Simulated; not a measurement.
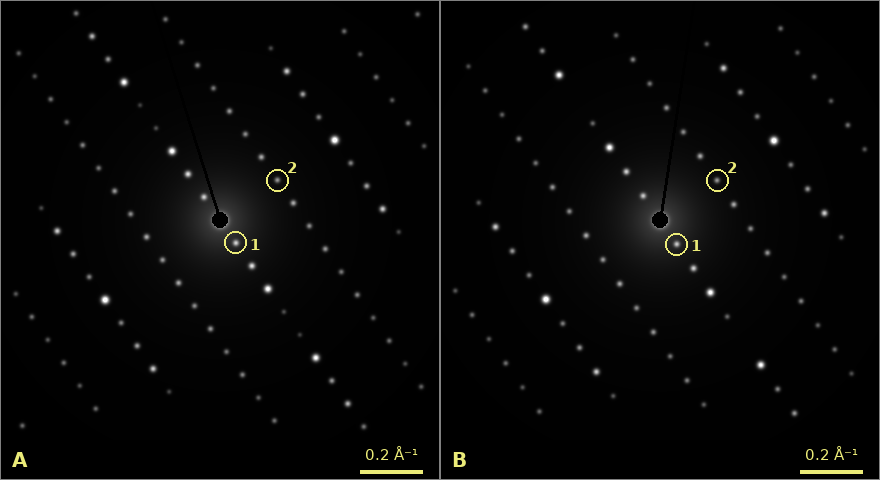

Kinematic electron diffraction patterns (300 kV, B = 0.5 Å², same scale) along [010] of the run's own cell, for the start and the end of one relaxation of AgPtBr5 with DFT PBE, scalar-relativistic, plane waves, PAW. k mesh 8×8×4. The start is a generated model structure, and the relaxation ends in the nearest stationary point of its symmetry, not necessarily the ground state. Spot 1 is 0 0 -1 and spot 2 is -1 0 0 in both.

Start structure:

```
CELL_PARAMETERS angstrom
4.41123 0.00000 0.00000
0.00000 4.41123 0.00000
0.00000 0.00000 10.41013
ATOMIC_POSITIONS crystal
Ag 0.50000 0.50000 0.00000
Pt 0.00000 0.00000 0.50000
Br 0.50000 0.00000 0.65616
Br 0.00000 0.50000 0.65616
Br 0.50000 0.00000 0.34384
Br 0.00000 0.50000 0.34384
Br 0.00000 0.00000 0.00000
```

Q: Which pattern belongs to the start structure, and which to the relaxed one?

A: B is the start: its cell gives d(1) = 10.410 Å, d(2) = 4.411 Å and an angle of 90.0°. A is the relaxed structure, with d(1) = 10.953 Å (+5.2 %), d(2) = 4.382 Å (-0.7 %) and 90.0°.

Q: Summarise the relaxation behind the change.

A: The volume changed by +3.8 % to 30.05 Å³ an atom; with the mean shift removed, the atoms moved by up to 0.06 Å relative to the cell; the space group stayed P4/mmm (No. 123); the free energy fell by 1.6 meV an atom. Relaxed cell: a = 4.382 Å, b = 4.382 Å, c = 10.953 Å, α = 90.00°, β = 90.00°, γ = 90.00°.

Timing: the PBE cell relaxation behind this (7 atoms in its input) took 3 min of wall time on one thread of Arm Neoverse V2, with a peak memory of 0.63 GiB. Launch command: `dft run input.yaml --threads 1 --pin off --max-ram 2560MiB --backend cpu --events-out ev --progress --plain --runs-dir out`. The host was shared with other jobs. The program was a development build.
